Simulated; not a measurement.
# States layer by layer in S/Au(100)

The density of states of S/Au(100), projected onto the atoms of each layer (LDA, 5 × 5 k-points in the plane). Symbols along the top name the layers, the dashed line is the Fermi level. The brightest or darkest 1 % of values share one colour.

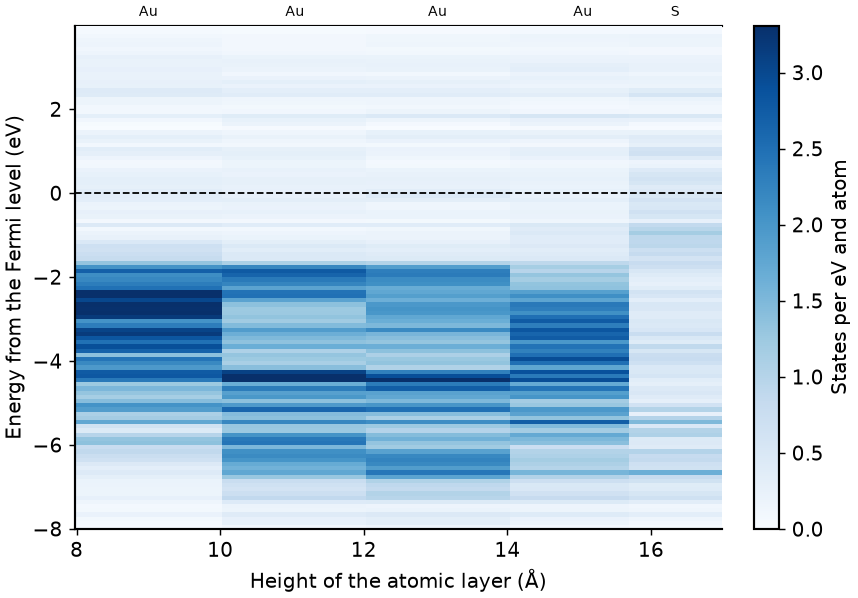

Within 1 eV of the Fermi level the S layer at 16.3 Å (one atom a cell, where full layers have four) has the most states, 0.55 per eV and atom, and the Au layer at 13.0 Å the fewest, 0.22. There is one S atom to 33.3 Å² of surface. S sits on the upper face alone, in hollows; whether it would rather sit elsewhere isn't told here. The lower face is bare. Spin–orbit coupling is left out.

Unless a measurement is named, the values are calculated.

The run (relaxation of atoms and DOS, LDA, Au16S, 17 atoms, k-mesh 5×5×1, cutoff 420 eV) took 2.5 min on 4 threads of Arm Neoverse V1, shared host.
